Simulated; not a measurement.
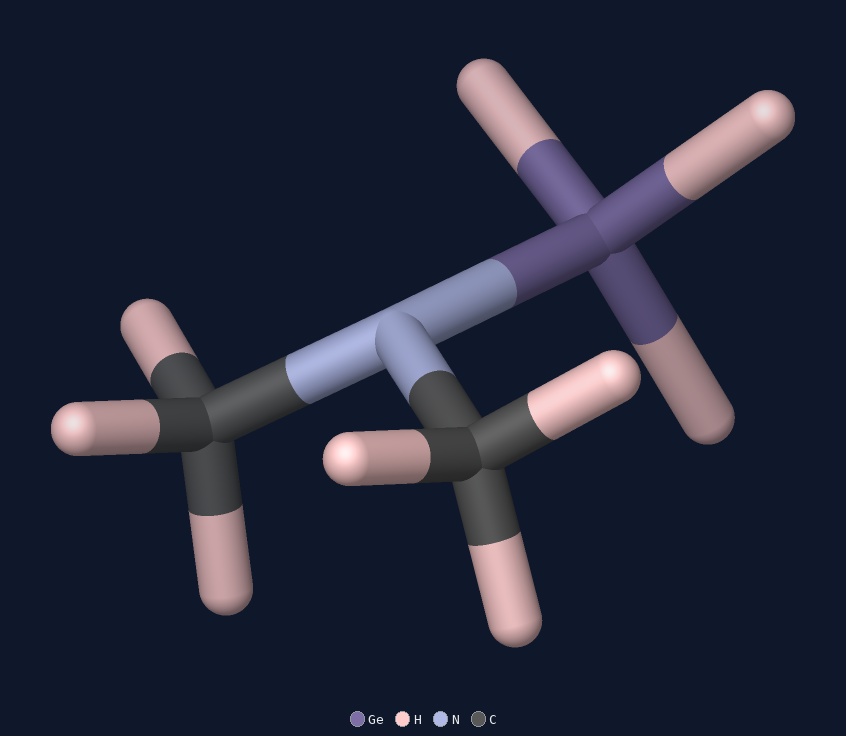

Stick drawing of a structure.

The computed structure is the end point of a PBE0-D4/def2-TZVP optimisation.

What is the molecular formula?

Answer. C2H9GeN, 13 atoms: 2 carbon, 9 hydrogen, 1 germanium and 1 nitrogen.

Give the symmetry (Schoenflies symbol).

Answer. Cs.

How many bonds of each kind are drawn?

Answer. 6 C–H, 3 Ge–H, 2 C–N, 1 Ge–N. Sticks follow a distance rule.

How many sets of symmetry-equivalent atoms are there?

Answer. 8: 1 Ge, 2 H, 1 H, 1 N, 2 C, 2 H, 2 H, 2 H.

Cost: a run of the PBE0-D4/def2-TZVP relaxation behind this (13 atoms in its input) took 8.5 s of wall time on 8 threads of Arm Neoverse V2. The host was shared, so the time is rough. The program was a development build.
